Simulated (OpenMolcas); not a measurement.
**A workflow on NH3S (Thiohydroxylamine)**

Wanted: a single-point energy (UHF/STO-3G), then a single-point energy (CASSCF(2,2)/STO-3G), then the energy (CASPT2(2,2)/STO-3G), then the energy (SC-NEVPT2(2,2)/STO-3G), then a single-point energy (MRCI(2,2)/STO-3G) of NH3S (Thiohydroxylamine). 

The results are computed with OpenMolcas 26.06.

3 further runs of the same task are left out: 1 for a known fault of the program, 1 that didn't finish, 1 set aside as unsound or not needed.

**1. The system as given**

The species is NH3S (5 atoms), meant as a singlet with charge 0. As SMILES, `NS`. The N1–H3 distance was set to 2.029 Å, away from the relaxed value. At this shape a bond of the SMILES string is far longer than usual.

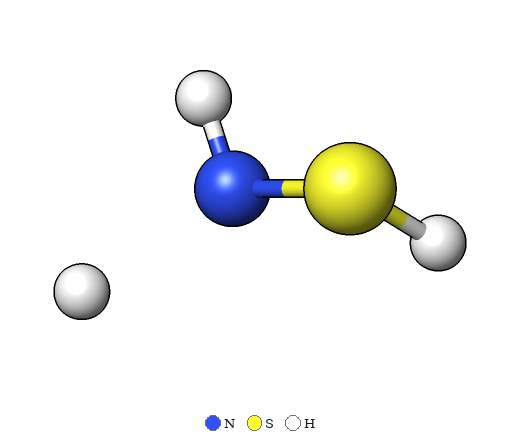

The structure, seen from a chosen angle (nitrogen blue, sulfur yellow, hydrogen white).

**2. The energy at UHF/STO-3G (run 1)**

File coord.xyz:

```xyz
5

N     -0.340558     0.285879    -0.838822
S     -0.009528     1.747649     0.003208
H      0.015040    -1.300690     0.375430
H     -1.313788     0.268559    -1.126332
H      0.937642     2.171719    -0.841982
```

File step1.inp:

```
* H3NS Hartree-Fock
&GATEWAY
BasLib
$CurrDir
Coord
coord.xyz
Basis
STO-3G
Group
NoSym
&SEWARD
&SCF
UHF
Scramble
0.25
PrOrbitals
1 1
```

The basis set STO-3G is read from a file made from the Basis Set Exchange's data (not shown).

Started as:

```bash
$ export MOLCAS_MEM=1860
$ pymolcas step1.inp > step1.log
```

The program printed:

```text
--- Start Module: gateway ---
[...]
--- Stop Module: gateway /rc=_RC_ALL_IS_WELL_ ---
--- Start Module: seward ---
[...]
      Basis functions           17
--- Stop Module: seward /rc=_RC_ALL_IS_WELL_ ---
--- Start Module: scf ---
[...]
       Convergence after  22 Iterations
[...]
::    Total SCF energy                               -448.4765818077
[...]
      Total spin, S                                     0.5914879967
[...]
      Total electronic charge=   26.000000
      Total            charge=   -0.000000
[...]
      Dipole Moment (debye):
      Origin of the operator (angstrom)=   -0.1110    1.2455   -0.2704
                   X= -7.2487E-01               Y=  9.3202E-01               Z= -3.3902E-01           Total=  1.2284E+00
      Quadrupole Moment (debye*angstrom):
[...]
--- Stop Module: scf /rc=_RC_ALL_IS_WELL_ ---
[...]
```

Run time: 1.8 s. Hardware: 1 thread of Arm Neoverse V1, shared host; peak memory 0.37 GiB.

**3. A single-point energy at CASSCF(2,2)/STO-3G (run 2)**

coord.xyz is that of step 2.

File step2.inp:

```
* H3NS CASSCF
&GATEWAY
BasLib=$CurrDir
Coord=coord.xyz
Basis=STO-3G
Group=NoSym
&SEWARD
&RASSCF
FileOrb=$CurrDir/step1.UnaOrb
Spin=1
Nactel=2 0 0
Inactive=12
Ras2=2
OrbListing=Nothing
```

The basis set STO-3G is read from a file made from the Basis Set Exchange's data (not shown).

Started as:

```bash
$ export MOLCAS_MEM=1860
$ pymolcas step2.inp > step2.log
```

The program printed:

```text
--- Start Module: gateway ---
[...]
--- Stop Module: gateway /rc=_RC_ALL_IS_WELL_ ---
--- Start Module: seward ---
[...]
      Basis functions           17
--- Stop Module: seward /rc=_RC_ALL_IS_WELL_ ---
--- Start Module: rasscf ---
[...]
      Number of active orbitals                  2
[...]
      Spin quantum number                      0.0
[...]
      Active orbitals                            2
[...]
      Number of CSFs                             3
[...]
      Number of root(s) required                 1
[...]
      Convergence after 10 iterations
[...]
      printout of CI-coefficients larger than  0.05 for root  1
      energy=    -448.488998
      conf/sym  11     Coeff  Weight
             1  20  -0.86633 0.75052
             3  02   0.49948 0.24948
      Natural orbitals and occupation numbers for root  1
      sym 1:   1.501038   0.498962
      ************************************************************************************************************************
      *                                                    Final results                                                     *
[...]
::    RASSCF root number  1 Total energy:   -448.48899753
[...]
      Total electronic charge=   26.000000
      Total            charge=   -0.000000
[...]
      Dipole Moment (debye):
      Origin of the operator (angstrom)=   -0.1110    1.2455   -0.2704
                   X= -7.2641E-01               Y=  7.8206E-01               Z= -1.7934E-01           Total=  1.0823E+00
      Quadrupole Moment (debye*angstrom):
[...]
--- Stop Module: rasscf /rc=_RC_ALL_IS_WELL_ ---
[...]
```

Wall time 1.5 s (1 thread of Arm Neoverse V1, shared host); peak memory 0.37 GiB.

**4. A single-point energy at CASPT2(2,2)/STO-3G (run 3)**

coord.xyz is that of step 3.

File step3.inp:

```
&GATEWAY
  BasLib
  $CurrDir
  Coord
  coord.xyz
  Basis
  STO-3G
  Group
  NoSym

&SEWARD

&RASSCF
  FileOrb
  $CurrDir/step2.RasOrb
  Spin
  1
  Nactel
  2 0 0
  Inactive
  12
  Ras2
  2
  OrbListing
  Nothing

&CASPT2
  Imaginary
  0.1
  Frozen
  6
```

The basis set STO-3G is read from a file made from the Basis Set Exchange's data (not shown).

Started as:

```bash
$ export MOLCAS_MEM=1860
$ pymolcas step3.inp > step3.log
```

The program printed:

```text
--- Start Module: gateway ---
[...]
--- Stop Module: gateway /rc=_RC_ALL_IS_WELL_ ---
[...]
      Basis functions           17
[...]
--- Start Module: rasscf ---
[...]
      Number of active orbitals                  2
[...]
      Spin quantum number                      0.0
[...]
      Active orbitals                            2
[...]
      Number of CSFs                             3
[...]
      Number of root(s) required                 1
[...]
      Convergence after  4 iterations
[...]
      printout of CI-coefficients larger than  0.05 for root  1
      energy=    -448.488998
      conf/sym  11     Coeff  Weight
             1  20  -0.86633 0.75052
             3  02   0.49948 0.24948
      Natural orbitals and occupation numbers for root  1
      sym 1:   1.501039   0.498961
      ************************************************************************************************************************
      *                                                    Final results                                                     *
[...]
::    RASSCF root number  1 Total energy:   -448.48899753
[...]
      Total electronic charge=   26.000000
      Total            charge=   -0.000000
[...]
      Dipole Moment (debye):
      Origin of the operator (angstrom)=   -0.1110    1.2455   -0.2704
                   X= -7.2643E-01               Y=  7.8205E-01               Z= -1.7935E-01           Total=  1.0823E+00
      Quadrupole Moment (debye*angstrom):
[...]
--- Stop Module: rasscf /rc=_RC_ALL_IS_WELL_ ---
--- Start Module: caspt2 ---
[...]
 ###    WARNING: User changed nr of frozen orbitals.                         ###
 ###############################################################################
[...]
      E2 (Variational):          -0.0598876120
      Total energy:            -448.5488851415
[...]
      Reference weight:           0.97083
[...]
::    CASPT2 Root  1     Total energy:   -448.54888514
[...]
--- Stop Module: caspt2 /rc=_RC_ALL_IS_WELL_ ---
[...]
```

Wall time 1.5 s (1 thread of Arm Neoverse V1, shared host); peak memory 0.37 GiB.

**5. A single-point energy at SC-NEVPT2(2,2)/STO-3G (run 4)**

coord.xyz is that of step 4.

File step4.inp:

```
>>> EXPORT MOLCAS_PRINT=2

&GATEWAY
  BasLib = $CurrDir
  Coord = coord.xyz
  Basis = STO-3G
  Group = NoSym

&SEWARD

&RASSCF
  FileOrb = $CurrDir/step2.RasOrb
  Spin = 1
  Nactel = 2 0 0
  Inactive = 12
  Ras2 = 2
  OrbListing = Nothing

&CASPT2
  SC-NEVPT2
  Frozen = 6
```

The basis set STO-3G is read from a file made from the Basis Set Exchange's data (not shown).

Started as:

```bash
$ export MOLCAS_MEM=1860
$ pymolcas step4.inp > step4.log
```

The program printed:

```text
--- Start Module: gateway ---
[...]
--- Stop Module: gateway /rc=_RC_ALL_IS_WELL_ ---
[...]
      Basis functions           17
[...]
--- Start Module: rasscf ---
[...]
      Number of active orbitals                  2
[...]
      Spin quantum number                      0.0
[...]
      Active orbitals                            2
[...]
      Number of CSFs                             3
[...]
      Number of root(s) required                 1
[...]
      Convergence after  4 iterations
[...]
      printout of CI-coefficients larger than  0.05 for root  1
      energy=    -448.488998
      conf/sym  11     Coeff  Weight
             1  20  -0.86633 0.75052
             3  02   0.49948 0.24948
      Natural orbitals and occupation numbers for root  1
      sym 1:   1.501039   0.498961
      ************************************************************************************************************************
      *                                                    Final results                                                     *
[...]
::    RASSCF root number  1 Total energy:   -448.48899753
[...]
      Total electronic charge=   26.000000
      Total            charge=   -0.000000
[...]
      Dipole Moment (debye):
      Origin of the operator (angstrom)=   -0.1110    1.2455   -0.2704
                   X= -7.2643E-01               Y=  7.8205E-01               Z= -1.7935E-01           Total=  1.0823E+00
      Quadrupole Moment (debye*angstrom):
[...]
--- Stop Module: rasscf /rc=_RC_ALL_IS_WELL_ ---
--- Start Module: caspt2 ---
[...]
 ###    WARNING: User changed nr of frozen orbitals.                         ###
 ###############################################################################
[...]
      E2 (Variational):          -0.0590791440
[...]
      E2 (Variational):          -0.0589892202
      Total energy:            -448.5479867498
[...]
      Reference weight:           0.97181
[...]
::    SC-NEVPT2 Root  1     Total energy:   -448.54798675
[...]
--- Stop Module: caspt2 /rc=_RC_ALL_IS_WELL_ ---
[...]
```

Run time: 1.5 s. Hardware: 1 thread of Arm Neoverse V1, shared host; peak memory 0.37 GiB.

**6. The energy at MRCI(2,2)/STO-3G (run 5)**

coord.xyz is that of step 5.

File step5.input:

```
* H3NS MRCI

&GATEWAY
  BASLIB = $CurrDir
  COORD = coord.xyz
  BASIS = STO-3G
  GROUP = NoSym

&SEWARD

&RASSCF
  FILEORB = $CurrDir/step2.RasOrb
  SPIN = 1
  NACTEL = 2 0 0
  INACTIVE = 12
  RAS2 = 2
  ORBLISTING = Nothing

&MOTRA
  LUMORB
  FROZEN = 6

&GUGA
  ELECTRONS = 14
  SPIN = 1
  INACTIVE = 6
  ACTIVE = 2
  CIALL = 1

&MRCI
  SDCI
```

The basis set STO-3G is read from a file made from the Basis Set Exchange's data (not shown).

Started as:

```bash
$ export MOLCAS_MEM=1860
$ pymolcas step5.input > step5.log
```

The program printed:

```text
--- Start Module: gateway ---
[...]
--- Stop Module: gateway /rc=_RC_ALL_IS_WELL_ ---
[...]
      Basis functions           17
[...]
      Number of active orbitals                  2
[...]
      Spin quantum number                      0.0
[...]
      Active orbitals                            2
[...]
      Number of CSFs                             3
[...]
      Number of root(s) required                 1
[...]
      Convergence after  4 iterations
[...]
      printout of CI-coefficients larger than  0.05 for root  1
      energy=    -448.488998
      conf/sym  11     Coeff  Weight
             1  20  -0.86633 0.75052
             3  02   0.49948 0.24948
      Natural orbitals and occupation numbers for root  1
      sym 1:   1.501039   0.498961
      ************************************************************************************************************************
      *                                                    Final results                                                     *
[...]
::    RASSCF root number  1 Total energy:   -448.48899753
[...]
      Dipole Moment (debye):
      Origin of the operator (angstrom)=   -0.1110    1.2455   -0.2704
                   X= -7.2643E-01               Y=  7.8205E-01               Z= -1.7935E-01           Total=  1.0823E+00
      Quadrupole Moment (debye*angstrom):
[...]
      *** WARNING: Default frozen orbitals is overwritten by user input.
      *** Default values:   6
[...]
--- Start Module: guga ---
[...]
--- Stop Module: guga /rc=_RC_ALL_IS_WELL_ ---
--- Start Module: mrci ---
[...]
       (But an ACPF correction will be computed)
       USE THE DEFAULT ACPF G-VALUE GFAC=  0.14285714285714285
[...]
                      CI ENERGY:  -448.56927137
[...]
                ACPF CORRECTION:    -0.00428242
[...]
      Total electronic charge=   26.000000
      Total            charge=   -0.000000
[...]
     ACPF CORRECTION:     -0.00428242
[...]
  CI State   1     Total energy:   -448.56927137     QDav:     -0.00504098     QACPF:     -0.00428242
[...]
--- Stop Module: mrci /rc=_RC_ALL_IS_WELL_ ---
[...]
```

Wall time 1.6 s (1 thread of Arm Neoverse V1, shared host); peak memory 0.37 GiB.

**7. Summary of results**

```
                                                    quantity          value
                             run 1, UHF/STO-3G: total energy  -448.47658 Eh
                            run 1, UHF/STO-3G: dipole moment         1.23 D
                              run 1, UHF/STO-3G: HOMO energy       -7.29 eV
                              run 1, UHF/STO-3G: LUMO energy        8.34 eV
                            run 1, UHF/STO-3G: HOMO–LUMO gap       15.63 eV
                                     run 1, UHF/STO-3G: ⟨S²⟩          0.941
                     run 2, CASSCF(2,2)/STO-3G: total energy  -448.48900 Eh
   run 2, CASSCF(2,2)/STO-3G: dipole moment (CASSCF density)         1.08 D
                     run 3, CASPT2(2,2)/STO-3G: total energy  -448.54889 Eh
   run 3, CASPT2(2,2)/STO-3G: dipole moment (CASSCF density)         1.08 D
                  run 4, SC-NEVPT2(2,2)/STO-3G: total energy  -448.54799 Eh
run 4, SC-NEVPT2(2,2)/STO-3G: dipole moment (CASSCF density)         1.08 D
                       run 5, MRCI(2,2)/STO-3G: total energy  -448.56927 Eh
     run 5, MRCI(2,2)/STO-3G: dipole moment (CASSCF density)         1.08 D
```

What this shows: ⟨S²⟩ (run 1, UHF/STO-3G) is 0.94 where a pure singlet has 0.00: the reference is spin-contaminated. Mulliken charges (run 1, UHF/STO-3G) run from -0.30 on N1 to +0.18 on S2; they depend strongly on the basis. Mulliken charges (run 2, CASSCF(2,2)/STO-3G) run from -0.31 on N1 to +0.19 on S2. Mulliken charges (run 3, CASPT2(2,2)/STO-3G) of the CASSCF density run from -0.31 on N1 to +0.19 on S2. Mulliken charges (run 4, SC-NEVPT2(2,2)/STO-3G) of the CASSCF density run from -0.31 on N1 to +0.19 on S2; they depend strongly on the basis. Mulliken charges (run 5, MRCI(2,2)/STO-3G) of the CASSCF density run from -0.31 on N1 to +0.19 on S2; they depend strongly on the basis.
